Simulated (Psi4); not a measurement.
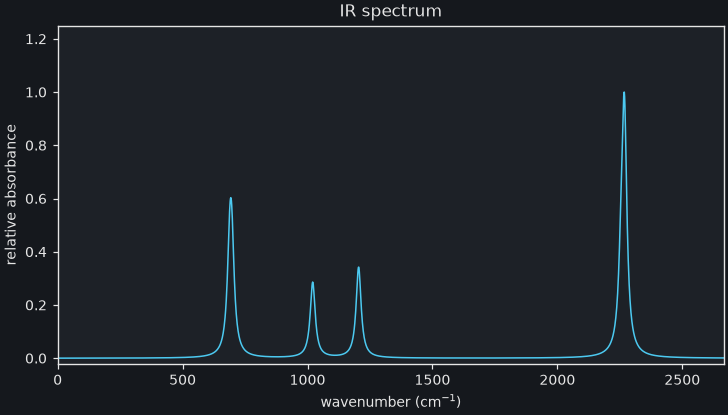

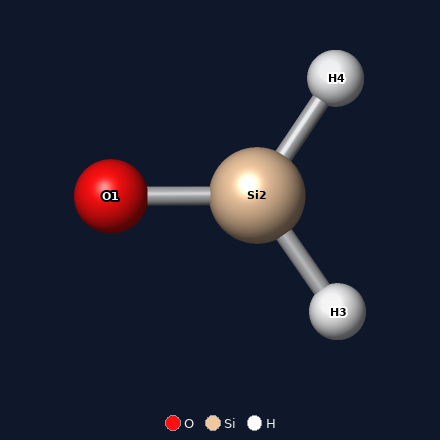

Infrared spectrum of SiH₂O, SMILES O=[SiH2]. Unscaled harmonic wavenumbers and double-harmonic intensities, TPSSh/def2-SVP (dispersion D3(BJ)) in Psi4, at a geometry relaxed at this level, isolated molecule. Lorentzian lines of 24 cm⁻¹ full width. Close modes add up in the curve.

> Which lines are the most intense?

2268.1 cm⁻¹ (166.7 km/mol), 697.0 cm⁻¹ (63.8 km/mol) and 1204.5 cm⁻¹ (63.8 km/mol).

> List the modes.

```csv
cm⁻¹,km/mol
688.7,62.3
697.0,63.8
1020.7,53.1
1204.5,63.8
2255.3,42.7
2268.1,166.7
```

Note: double-zeta basis.

The Psi4 run behind this (4 atoms in its input) took 2.7 min of wall time on one thread of AMD EPYC 7R43 (Zen 3). The command was `psi4 -n 1 calc.inp calc.out`. The host was shared with other jobs.
